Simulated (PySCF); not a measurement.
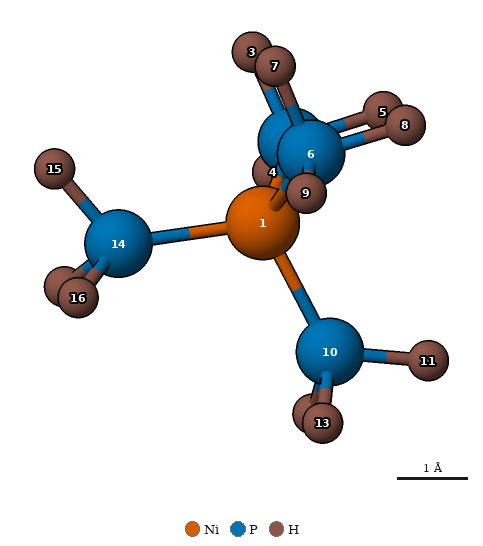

**Figure 1.** The input geometry (ball-and-stick view, seen at a tilt; atoms are numbered from 1 in the order of the input). Sticks mark near contacts.

Core-level calculation, with input and output: NiP$_{4}$H$_{12}$

System: NiP$_{4}$H$_{12}$ (Ni(PH3)4), SMILES [PH3]->[Ni](<-[PH3])(<-[PH3])<-[PH3].
Method: xps (PySCF 2.14.0).

The run did not end well. It belongs to a series of runs on one base structure; here: 4 CO to PH3.

Input file:
```
{"job": {"kind": "xps", "metal_2p": true}, "charge": 0, "multiplicity": 1}
Ni    -0.008375    -0.001404     0.004618
P     -0.010675    -0.028907     2.119234
H      0.516696    -1.114373     2.890398
H     -1.212433     0.050877     2.892954
H      0.662017     0.966031     2.899653
P      1.988341    -0.001966    -0.687505
H      2.895554    -1.084340    -0.448250
H      2.940284     0.995507    -0.299192
H      2.327075     0.089048    -2.075663
P     -0.992502     1.740388    -0.676215
H     -0.537690     3.061637    -0.362346
H     -2.354035     2.035736    -0.344966
H     -1.172898     2.037158    -2.065612
P     -0.996056    -1.715193    -0.742189
H     -0.541443    -3.047502    -0.477813
H     -1.174656    -1.959136    -2.141884
H     -2.357733    -2.024140    -0.424971
```

The first line tells a small driver script what to run in PySCF; the rest is the geometry in Å.

Launched with:
```bash
OMP_NUM_THREADS=1 python <driver script> task.json out
```

The program's output:
```
ValueError: matmul: Input operand 1 has a mismatch in its core dimension 0, with gufunc signature (n?,k),(k,m?)->(n?,m?) (size 1 is different from 3)
```

What the run reported:

```tsv
quantity	value
outcome	ended with an error
hardware	1 CPU thread, shared host
wall time	3.8 min
peak memory	0.76 GiB
```

The run ended with an error.

Hardware: one thread of Arm Neoverse V1. The machine was shared with other jobs.
